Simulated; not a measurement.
# CdF2 (model cell, started as CdI2 type): a soft mode frozen in

Aim: this structure of CdF2 (model cell, started as CdI2 type) is to be tested for unstable modes, and one is followed downhill.

Main program and level: unnamed code; DFT LDA, scalar-relativistic, plane waves, PAW.

The structure was built from a prototype and need not be the compound's stable phase.

### Step 1. Starting point

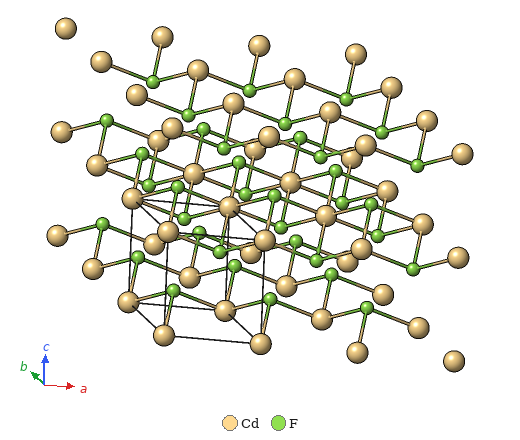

Start, viewed slightly off an axis; cadmium orange, fluorine green. 3×3×2 cells are drawn. Bonds to atoms that aren't drawn are left out. Some periodic images of atoms are drawn too.

### Step 2. Phonons on a q mesh

The cell comes from relaxations at this level that are not shown. Stability and thermal properties need the whole zone. Linear response on a 3×3×4 q mesh gives force constants as far as a supercell of that size would, and the tensors from the zone-centre run are typed in so that the long-range dipole term is interpolated apart.

input.yaml reads:

```yaml
crystal:
  lattice:
    - [3.4541893859, 0.0, 0.0]
    - [-1.7270946929, 2.9914157577, 0.0]
    - [0.0, 0.0, 3.9035812096]
  atoms:
    - { symbol: Cd, position: [0.0, 0.0, 0.0] }
    - { symbol: F, position: [0.3333333333, 0.6666666667, 0.246741678] }
    - { symbol: F, position: [0.6666666667, 0.3333333333, 0.753258322] }
kpoints:
  mp_grid: { grid: [9, 9, 8] }
hamiltonian:
  xc: lda
scf:
  occupations: { method: fixed }
output:
  eigenvalues: true
phonons:
  method: dfpt
  qmesh: [3, 3, 4]
  temperatures: { t_max: 1000, t_step: 50 }
  qpath:
    path:
      - [[0.0, 0.0, 0.0], [0.5, 0.0, 0.0], [0.33333333, 0.33333333, 0.0], [0.0, 0.0, 0.0], [0.0, 0.0, 0.5], [0.5, 0.0, 0.5], [0.33333333, 0.33333333, 0.5], [0.0, 0.0, 0.5]]
      - [[0.5, 0.0, 0.5], [0.5, 0.0, 0.0]]
      - [[0.33333333, 0.33333333, 0.5], [0.33333333, 0.33333333, 0.0]]
    npoints: 10
  non_analytic_term:
    high_frequency_dielectric_tensor: [[2.9854, 0.0, 0.0], [0.0, 2.9854, 0.0], [0.0, 0.0, 2.5026]]
    born_effective_charges:
      - { species: Cd, tensor: [[2.5739, 0.0, 0.0], [0.0, 2.5739, 0.0], [0.0, 0.0, 1.7436]] }
      - { species: F, tensor: [[-1.287, 0.0, 0.0], [0.0, -1.287, 0.0], [0.0, 0.0, -0.8718]] }
      - { species: F, tensor: [[-1.287, 0.0, 0.0], [0.0, -1.287, 0.0], [0.0, 0.0, -0.8718]] }
    source: "zone-centre run at this cell"
```

On the command line:

```
dft run input.yaml --threads 4 --pin off --max-ram 7168MiB --backend cpu --events-out ev --progress --plain --runs-dir out
```

Numbers of over 12 decimals in the logs are rounded to 6 here.

Output:

```text
Warning: phonons: the dynamical matrix that this run interpolates holds no multipole term above the dipole-dipole one, and a site of this crystal is no centre of inversion, so its interpolated transverse optical and acoustic branches and sound speeds can stay off near Gamma, and the density of states and the thermodynamics with them. What a run solves at a wave vector of phonons.qpoints, Gamma apart, where the deck admits one, is free of this, and under fd what a larger phonons.supercell samples
Engine: dft, aarch64-unknown-linux-gnu
Pseudopotentials: kind: paw
Pseudopotential: Cd, paw, valence charge 20, recommended cutoff 420 eV (normal), Cd.paw
Pseudopotential: F, paw, valence charge 7, recommended cutoff 420 eV (normal), F.paw
Functional definition: SPW92
  exchange = slater_x
  correlation = pw_c
Crystal: 3 atoms, lattice volume = 40.335 Å³
Basis set: ecut = 420 eV, 781 PW (Γ), exchange–correlation on 48×48×54 points (8 copies of the dense FFT grid, shifted against one another)
Bands: 21, of which v1, the nominal top of the filled ones, is band 17 counted from 1 (16 counted from 0)
Symmetry: 12 space group operations
k-points: 81 of 648
Non-local potential: Cd, projectors of the file, l = 0: 3, l = 1: 2, l = 2: 2, l = 3: 1
Non-local potential: F, projectors of the file, l = 0: 2, l = 1: 2, l = 2: 1
PAW form: soft (Blöchl's): semilocal exchange-correlation on the pseudo side does not see the compensation charge
PAW frozen core: Cd, regenerated for the run's functional, and the local potential with it (the file was generated under x = pbe(κ = 0.804, μ = 0.219515), c = pbe(β = 0.066725))
PAW frozen core: F, regenerated for the run's functional, and the local potential with it (the file was generated under x = pbe(κ = 0.804, μ = 0.219515), c = pbe(β = 0.066725))
PAW one-centre angular grid: Cd, 590 points (default); XC on 64 Gauss nodes
PAW one-centre angular grid: F, 110 points (default); XC on 64 Gauss nodes
Initial density: superposition of atomic densities (neutral atoms: chi_scale 0, normalization atom), corrected by the library's trained network
Initial wavefunctions: pseudopotential atomic-orbital guess
Functional: x = slater, c = lda
SCF iter   1: F=—  HF=-9706.000015 eV  |F-HF|=—  |Δ(HF+E_count)|=         —  Δρ=2.26e-2  dr2=1.50e-1  ethr=1.77e-3  ⟨swp⟩=4.6  Hψ=6116  notcnv=0  defer=160
preconditioner: auto → Resta (q_TF=auto, 2.652 Å⁻¹)  ε∞=4.4  [insulator: Δε(μ)=2.559 eV  Ē_g=16.102 eV  n_scr=20 (ndim 8)  ℏωp=29.8 eV  f_vac=0.157  ε∞_Penn≈4.4]
SCF iter   2: F=—  HF=-9705.957326 eV  |F-HF|=—  |Δ(HF+E_count)|=   4.27e-2  Δρ=5.54e-3  dr2=5.30e-3  ethr=4.41e-4  ⟨swp⟩=2.6  Hψ=3343  notcnv=0  defer=157
SCF iter   3: F=—  HF=-9705.955952 eV  |F-HF|=—  |Δ(HF+E_count)|=   1.37e-3  Δρ=2.39e-3  dr2=1.48e-3  ethr=1.56e-5  ⟨swp⟩=2.6  Hψ=2750  notcnv=0  defer=160
SCF iter   4: F=—  HF=-9705.955549 eV  |F-HF|=—  |Δ(HF+E_count)|=   4.03e-4  Δρ=5.54e-4  dr2=8.99e-5  ethr=4.35e-6  ⟨swp⟩=1.0  Hψ=1701  notcnv=0  defer=36
SCF iter   5: F=—  HF=-9705.955548 eV  |F-HF|=—  |Δ(HF+E_count)|=   1.27e-6  Δρ=1.44e-4  dr2=6.08e-6  ethr=2.64e-7  ⟨swp⟩=2.2  Hψ=2225  notcnv=0
SCF iter   6: F=—  HF=-9705.955552 eV  |F-HF|=—  |Δ(HF+E_count)|=   3.55e-6  Δρ=1.88e-5  dr2=9.21e-8  ethr=1.79e-8  ⟨swp⟩=2.3  Hψ=2607  notcnv=0
SCF iter   7: F=—  HF=-9705.955557 eV  |F-HF|=—  |Δ(HF+E_count)|=   5.38e-6  Δρ=2.54e-6  dr2=3.08e-9  ethr=2.71e-10  ⟨swp⟩=2.1  Hψ=2695  notcnv=0
SCF iter   8: F=—  HF=-9705.955557 eV  |F-HF|=—  |Δ(HF+E_count)|=  6.37e-10  Δρ=6.67e-7  dr2=2.03e-10  ethr=9.06e-12  ⟨swp⟩=2.6  Hψ=2830  notcnv=0
SCF iter   9: F=-9705.955557 eV  HF=-9705.955557 eV  |F-HF|=1.82e-12  |Δ(HF+E_count)|=  9.09e-12  Δρ=1.16e-7  dr2=4.87e-12  ethr=1.00e-12  ⟨swp⟩=4.0  Hψ=8436  notcnv=0
SCF 1 converged in 9 iterations: F = -9705.955557 eV  dr2 = 4.87e-12
  greatest PAW one-centre occupation: 1.000 electrons in one spin orbital (limit 2), on the Cd atom at site 0 (counted from 0), in its partial waves of l = 0
NSCF: frozen V_eff on 81 k-points
NSCF: frozen V_eff on 185 k-points
DFPT response loops at q = (0, 0, 0) (fractional): preconditioner auto → none (the input reference at scf.mixing.eps_inf says where Resta's filter doesn't serve); β = 0.50; Broyden in place of MSR1
NSCF: frozen V_eff on 720 k-points
DFPT response loops at q = (0, 0, 0.25) (fractional): preconditioner auto → Resta (q_TF=auto, 2.652 Å⁻¹)  ε∞=4.6 (no band partly filled); β = 1.00, the filter's whole step (`scf.mixing.beta` (0.50) is not read by the response loops at its default; to damp them type it under 1.00, their step now; it binds the ground state too); Broyden in place of MSR1
NSCF: frozen V_eff on 370 k-points
DFPT response loops at q = (0, 0, -0.5) (fractional): mixed as the last ones told, above
NSCF: frozen V_eff on 720 k-points
DFPT response loops at q = (0, 0.333333, 0) (fractional): mixed as the last ones told, above
NSCF: frozen V_eff on 720 k-points
DFPT response loops at q = (0, 0.333333, 0.25) (fractional): mixed as the last ones told, above
NSCF: frozen V_eff on 720 k-points
DFPT response loops at q = (0, 0.333333, -0.5) (fractional): mixed as the last ones told, above
NSCF: frozen V_eff on 720 k-points
DFPT response loops at q = (0, 0.333333, -0.25) (fractional): mixed as the last ones told, above
NSCF: frozen V_eff on 666 k-points
DFPT response loops at q = (0.333333, 0.333333, 0) (fractional): mixed as the last ones told, above
NSCF: frozen V_eff on 1296 k-points
DFPT response loops at q = (0.333333, 0.333333, 0.25) (fractional): mixed as the last ones told, above
NSCF: frozen V_eff on 666 k-points
DFPT response loops at q = (0.333333, 0.333333, -0.5) (fractional): preconditioner auto → none (the input reference at scf.mixing.eps_inf says where Resta's filter doesn't serve); β = 0.50; Broyden in place of MSR1
SCF converged after 9 iterations
Free energy (F): -9705.955557 eV
Harris-Foulkes:  -9705.955557 eV  (|F-HF|=1.82e-12)
Internal energy: -9705.955557 eV  (E = F + TS)
E sigma→0 (E₀):  -9705.955557 eV
Fermi energy:    5.688787 eV
--- Per-component energies (eV) ---
  E_band       = -511.048464
  E_kinetic    = 915.455860
  E_local      = -4443.857409  (includes V_loc(G=0)·N_el)
  E_nonlocal   = 195.869974
  E_hartree    = 1961.501318
  E_xc         = -330.021624
  E_vxc        = -421.393233  (∫ρ·V_xc dr)
  E_paw        = -4325.315002  (= ΣΔE_a)
  E_vpaw       = -680.130376  (= ΣTr[D̂ρ^β])
  E_aug_tail   = 0.004007  (compensation charges beyond the density's cutoff)
  E_ewald      = -3680.585753
  E_core_change = 0.993072  (= ΣΔE_core)
  E_smearing   = -0.000000  (= −TS)
  E_closure    = -0.000000  (closes the sum)
  Σ components = -9705.955557   (vs F -9705.955557, Δ=0.00e0)
--- Band table (eV; the first three rows and the last of 81) ---
  k-point 0: bands = [... 13 lower, 4.0821, 4.9820, 5.4405, 5.4405, 8.4840, 15.3605, 20.4008, 20.4008]
  k-point 1: bands = [... 13 lower, 4.0442, 4.7692, 5.4809, 5.4809, 8.7903, 15.0398, 20.4589, 20.4589]
  k-point 2: bands = [... 13 lower, 3.9595, 4.3206, 5.5725, 5.5725, 9.5335, 14.2067, 20.6164, 20.6164]
  k-point 80: bands = [... 13 lower, 3.1911, 3.1911, 5.4945, 5.4945, 14.0972, 14.9480, 17.6324, 17.6324]
--- Phonons (Γ-DFPT): 4 representative perturbations + reference (Σ response iterations 16) ---
  ASR residual: 4.298e-5 → 0.000e0 eV/Å²; symmetrization residual: 2.518e-6 eV/Å²
  ASR residual per site (eV/Å²): 3.23e-5 4.30e-5 4.30e-5
  Γ frequencies (cm⁻¹): 0.00 0.00 0.00 220.90 275.67 275.67 291.05 291.05 321.68
--- Phonons (arbitrary-q DFPT): 10 irreducible q on the 3×3×4 mesh ---
  q = [0.0000, 0.0000, 0.0000] (star 1, of the zone-centre solve; hermiticity 5.69e-7, symmetrization 2.73e-10): -0.00 0.00 0.00 220.90 275.67 275.67 291.05 291.05 321.68
  q = [0.0000, 0.0000, 0.2500] (star 2, 4 solved perturbations in 1024 linear systems a pass and spin channel, the states on 360 of 648 k-point pairs; hermiticity 7.75e-7, symmetrization 2.88e-9): 24.49 24.49 40.15 264.20 264.20 299.71 299.71 310.96 327.60
  q = [0.0000, 0.0000, -0.5000] (star 1, 4 solved perturbations in 532 linear systems a pass and spin channel, the states on 185 of 648 k-point pairs; hermiticity 8.57e-7, symmetrization 2.86e-9): 35.23 35.23 56.88 256.29 256.29 304.67 304.67 307.16 330.42
  q = [0.0000, 0.3333, 0.0000] (star 6, 6 solved perturbations on 360 of 648 k-point pairs; hermiticity 5.47e-7, symmetrization 4.94e-9): 15.95 84.22 146.10 223.13 227.26 301.29 322.02 342.62 405.37
  q = [0.0000, 0.3333, 0.2500] (star 6, 6 solved perturbations on 360 of 648 k-point pairs; hermiticity 8.09e-7, symmetrization 1.81e-7): 20.53 72.84 138.63 237.29 242.61 304.07 319.76 333.36 389.58
  q = [0.0000, 0.3333, -0.5000] (star 6, 6 solved perturbations on 360 of 648 k-point pairs; hermiticity 7.49e-7, symmetrization 8.60e-9): 48.98 76.35 134.84 245.63 249.74 261.91 330.66 340.56 383.40
  q = [0.0000, 0.3333, -0.2500] (star 6, 6 solved perturbations on 360 of 648 k-point pairs; hermiticity 7.58e-7, symmetrization 7.15e-8): 48.46 87.65 143.16 220.94 225.37 282.59 334.84 340.58 398.51
  q = [0.3333, 0.3333, 0.0000] (star 2, 4 solved perturbations in 916 linear systems a pass and spin channel, the states on 333 of 648 k-point pairs; hermiticity 3.09e-6, symmetrization 1.53e-6): -40.85 143.47 143.47 262.81 262.81 273.68 330.54 330.54 398.76
  q = [0.3333, 0.3333, 0.2500] (star 4, 4 solved perturbations in 1760 linear systems a pass and spin channel, the states on 648 of 648 k-point pairs; hermiticity 5.82e-7, symmetrization 1.41e-8): 39.86 145.00 145.00 230.65 230.65 284.42 346.09 346.09 389.45
  q = [0.3333, 0.3333, -0.5000] (star 2, 4 solved perturbations in 916 linear systems a pass and spin channel, the states on 333 of 648 k-point pairs; hermiticity 6.92e-7, symmetrization 1.37e-7): 68.94 149.78 149.78 200.15 200.15 297.76 355.89 355.89 377.66
  sum rule: each row above includes the acoustic sum rule's correction from the zone centre's row sums; it moved no ω² by more than (0.78 cm⁻¹)²
  mesh force constants: q→R imaginary residual 0.00e0; ASR residual 4.298e-5 → 0.000e0 eV/Å²; symmetrization residual 3.553e-15 eV/Å²
  interpolated dispersion: 94 rows × 9 modes
  density of states and harmonic sums: on the 21×21×16 q-mesh, interpolated from the force constants of a 3×3×4 supercell (with the dipole–dipole term of supplied tensors)
  largest difference from the sums on the solved wave vectors: F 1.16e-2 eV, S 1.28e-5 and C_V 2.28e-6 eV/K
  zero-point energy: 0.128155 eV/cell   skipped modes (ω ≤ 0): 99, of them read as no rigid motion or as one in doubt: 96 (1.528e-1 modes/cell left out, lowest -40.85 cm⁻¹)   left out of the sums: 1.70e-2 of the cell's modes: C_V's classical limit lies that fraction below 3 k_B per atom; for a crystal, a wire or a layer, F and S can be off by more, and a phonons.interpolated_qmesh denser along its periods is the remedy for the sampling
```

It took 3.8 min on 4 threads of Arm Neoverse V2, shared host; peak memory 1.4 GiB; 15 min of CPU time.

The column dr2 measures how far the density is from self-consistency, as an energy; F and HF (Harris–Foulkes) agree once it is small.

Numbers from this step:

| Item | Value |
| --- | --- |
| gap on the k-mesh | 2.795 eV |
| volume per atom | 13.45 Å³ |
| sum-rule residual before enforcement | 4.30e-5 eV/Å² |
| lowest frequency on the path | -40.85 cm⁻¹ |
| point group | -3m |
| highest frequency on the path or at a solved wavevector | 424.3 cm⁻¹ |
| highest optical mode at the zone centre (no LO-TO term) | 321.7 cm⁻¹ |
| lowest optical zone-centre mode | 220.9 cm⁻¹ |
| lowest mode on the q mesh (acoustic modes at Γ apart) | -40.85 cm⁻¹ |

Frequencies (cm⁻¹) solved at each irreducible wavevector; negative means imaginary. Frequencies by wavevector, by row:

```tsv
q in reciprocal lattice units	star	mode 1	mode 2	mode 3	mode 4	mode 5	mode 6	mode 7	mode 8	mode 9
0 0 0	1	0	0	0	220.9	275.7	275.7	291.1	291.1	321.7
0 0 0.25	2	24.5	24.5	40.1	264.2	264.2	299.7	299.7	311	327.6
0 0 -0.5	1	35.2	35.2	56.9	256.3	256.3	304.7	304.7	307.2	330.4
0 0.3333 0	6	15.9	84.2	146.1	223.1	227.3	301.3	322	342.6	405.4
0 0.3333 0.25	6	20.5	72.8	138.6	237.3	242.6	304.1	319.8	333.4	389.6
0 0.3333 -0.5	6	49	76.3	134.8	245.6	249.7	261.9	330.7	340.6	383.4
0 0.3333 -0.25	6	48.5	87.7	143.2	220.9	225.4	282.6	334.8	340.6	398.5
0.3333 0.3333 0	2	-40.9	143.5	143.5	262.8	262.8	273.7	330.5	330.5	398.8
0.3333 0.3333 0.25	4	39.9	145	145	230.7	230.7	284.4	346.1	346.1	389.4
0.3333 0.3333 -0.5	2	68.9	149.8	149.8	200.2	200.2	297.8	355.9	355.9	377.7
```

Interpolated from a 3×3×4 q mesh, with the LO-TO term (at Γ the limit along the path; where Γ stands inside the path, tables give the limit on arrival). The phonon branches at the labelled points (cm⁻¹):

```tsv
point	branch 1	branch 2	branch 3	branch 4	branch 5	branch 6	branch 7	branch 8	branch 9
Γ	0	0	0	221	276	276	291	322	424
M	9	102	163	213	235	306	330	352	395
K	-41	144	144	263	263	274	330	330	399
Γ	0	0	0	221	276	276	291	322	424
A	35	35	57	256	256	305	305	307	330
L	58	90	160	238	244	252	337	354	389
H	69	150	150	200	200	298	356	356	378
A	35	35	57	256	256	305	305	307	330
jump to L	58	90	160	238	244	252	337	354	389
M	9	102	163	213	235	306	330	352	395
jump to H	69	150	150	200	200	298	356	356	378
K	-41	144	144	263	263	274	330	330	399
```

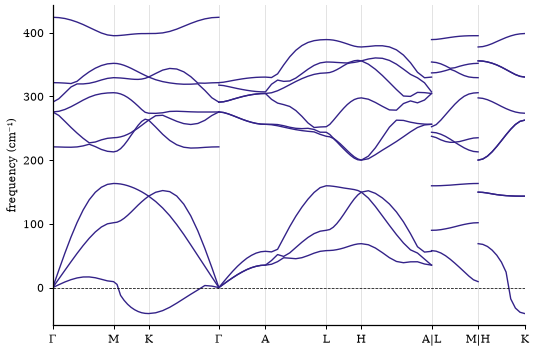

Phonon branches along the path.

Symmetry leaves 10 wavevectors to solve. The lowest mode among them, the acoustic zeros apart, lies at q = (0.333, 0.333, 0) and is imaginary, 40.9i cm⁻¹, so the energy falls along it.

### Step 3. The mode frozen in, largest atomic shift 0 Å

The mode followed lies at q = (0.333, 0.333, 0) with frequency 40.8i cm⁻¹, the softest among the wavevectors solved. At small amplitude the distorted cell has space group no. 147 by a symmetry search on the positions. The undistorted cell that holds it gives the zero of energy on the same k mesh.

System of this step: CdF2 (model cell, started as CdI2 type). The structure is trigonal, space group P-3m1 (No. 164). Conventional cell: a = 3.454 Å, b = 3.454 Å, c = 3.904 Å, α = 90.00°, β = 90.00°, γ = 120.00°. Cd has 6 F at 2.21 Å nearest. Nearest to F lie 3 Cd at 2.21 Å. Farther neighbours and most contacts between anions are not listed.

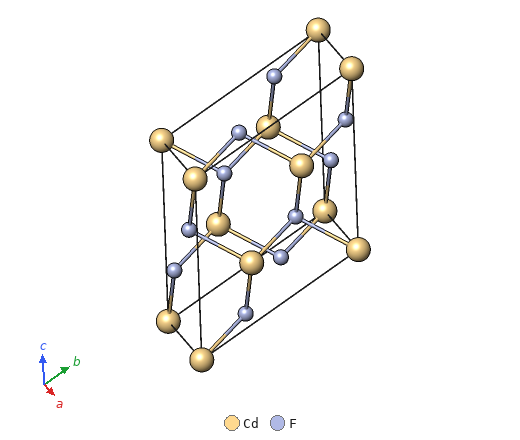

The cell of this step (cadmium orange, fluorine light blue). Some periodic images of atoms are drawn too.

input.yaml reads:

```yaml
crystal:
  lattice:
    - [0.0, 0.0, 3.9035812096]
    - [5.1812840788, 2.9914157576, 0.0]
    - [1.0e-10, 5.9828315153, 0.0]
  atoms:
    - { symbol: Cd, position: [0.0, 0.3333333333, 0.3333333333] }
    - { symbol: Cd, position: [0.0, 0.6666666667, 0.6666666667] }
    - { symbol: Cd, position: [0.0, 0.0, 1.0] }
    - { symbol: F, position: [0.246741678, 0.0, 0.3333333333] }
    - { symbol: F, position: [0.246741678, 0.3333333333, 0.6666666667] }
    - { symbol: F, position: [0.246741678, 0.6666666667, 1.0] }
    - { symbol: F, position: [0.753258322, 0.3333333333, 1.0] }
    - { symbol: F, position: [0.753258322, 0.6666666667, 0.3333333333] }
    - { symbol: F, position: [0.753258322, 1.0, 0.6666666667] }
kpoints:
  mp_grid: { grid: [6, 6, 6] }
hamiltonian:
  xc: lda
scf:
  occupations: { method: gaussian, width: 0.02 }
output:
  forces: true
  stress: true
  eigenvalues: true
```

Output:

```text
[...]
Crystal: 9 atoms, lattice volume = 121.006 Å³
Basis set: ecut = 420 eV, 2341 PW (Γ)
Bands: 62, of which v1, the nominal top of the filled ones, is band 51 counted from 1 (50 counted from 0)
Symmetry: 36 space group operations
[...]
k-points: 34 of 216
[...]
k-point 0: bands = [... 47 lower, 4.7288, 4.9819, 5.4405, 5.4405, 8.4840, 13.1944, 13.1944, 15.3605, ... 5 higher]
  k-point 1: bands = [... 47 lower, 4.9319, 5.0000, 5.4299, 5.4521, 8.8508, 12.9277, 13.0793, 15.5480, ... 5 higher]
  k-point 2: bands = [... 47 lower, 5.1903, 5.3342, 5.4448, 5.4709, 9.7605, 12.0588, 12.9195, 14.8804, ... 5 higher]
  k-point 33: bands = [... 47 lower, 4.9306, 5.3474, 5.3474, 5.3474, 12.6935, 12.6935, 12.6935, 13.9075, ... 5 higher]
[key lines of the parts left out:]
SCF converged after 7 iterations
Free energy (F): -29117.866447 eV
Fermi energy:    7.086453 eV
P = ⅓ Tr σ = 0.0022 GPa (0.022 kbar)
```

The job ended after 2.5 s (4 threads; peak memory 0.53 GiB; 9.6 s of CPU time).

Numbers from this step:

| Item | Value |
| --- | --- |
| pressure | 0.002227 GPa |
| energy from the undistorted cell | 0 meV/atom |

At this level the gap is 2.80 eV on the k-mesh of the self-consistent run, which can miss the band edges.

### Step 4. The mode frozen in, largest atomic shift 0.45 Å

The atoms are moved along the unstable eigenvector, the largest shift by 0.45 Å, with the cell fixed.

input.yaml reads:

```yaml
crystal:
  lattice:
    - [0.0, 0.0, 3.9035812096]
    - [5.1812840788, 2.9914157576, 0.0]
    - [1.0e-10, 5.9828315153, 0.0]
  atoms:
    - { symbol: Cd, position: [2.431e-06, 0.3333333333, 0.3333333333] }
    - { symbol: Cd, position: [-0.1152770088, 0.6666665137, 0.6666668196] }
    - { symbol: Cd, position: [0.1152787596, 1.529e-07, 0.9999998471] }
    - { symbol: F, position: [0.2467407493, -0.0192966202, 0.3719241238] }
    - { symbol: F, position: [0.2467426066, 0.3719241239, 0.6473712672] }
    - { symbol: F, position: [0.2467416779, 0.6473696965, 0.9807060089] }
    - { symbol: F, position: [0.7532573934, 0.2947425428, 1.0192945203] }
    - { symbol: F, position: [0.7532592507, 0.6859620662, 0.2947425428] }
    - { symbol: F, position: [0.753258322, 1.0192939911, 0.6859636368] }
kpoints:
  mp_grid: { grid: [6, 6, 6] }
hamiltonian:
  xc: lda
scf:
  occupations: { method: gaussian, width: 0.02 }
output:
  forces: true
  stress: true
  eigenvalues: true
```

Output:

```text
[...]
k-point 0: bands = [... 47 lower, 4.8102, 5.0059, 5.3334, 5.3334, 8.2385, 12.4811, 13.0875, 16.1862, ... 5 higher]
  k-point 1: bands = [... 47 lower, 4.9038, 5.0083, 5.3359, 5.3742, 8.6215, 12.3760, 12.8782, 15.3977, ... 5 higher]
  k-point 2: bands = [... 47 lower, 5.0619, 5.2411, 5.3100, 5.4528, 9.5408, 11.7593, 12.5835, 14.7546, ... 5 higher]
  k-point 43: bands = [... 47 lower, 4.8226, 5.2262, 5.2801, 5.2801, 12.1411, 12.1411, 12.6386, 13.8250, ... 5 higher]
[key lines of the parts left out:]
SCF converged after 7 iterations
Free energy (F): -29117.943823 eV
Fermi energy:    6.924979 eV
P = ⅓ Tr σ = -4.6139 GPa (-46.139 kbar)
```

The job ended after 3.5 s (4 threads; peak memory 0.56 GiB).

This step gave:

* pressure: -4.614 GPa
* gap on the k-mesh: 2.627 eV
* energy from the undistorted cell: -8.597 meV/atom

The energy, extrapolated to zero smearing, is -8.60 meV/atom against the undistorted cell.

The run ends at a pressure of -4.61 GPa, with forces up to 0.24 eV/Å.

(Continued in part 2 of 2.)

[Logs are printed without paths, hosts, clocks, repeated set-up lines and the standing remarks that a program may print on its own settings, such as how far it seeks lower states.]

[Hosts, paths, dates, database ids (printed as entryN), source tags and the programs' standing remarks are cut or masked in the printed files.]
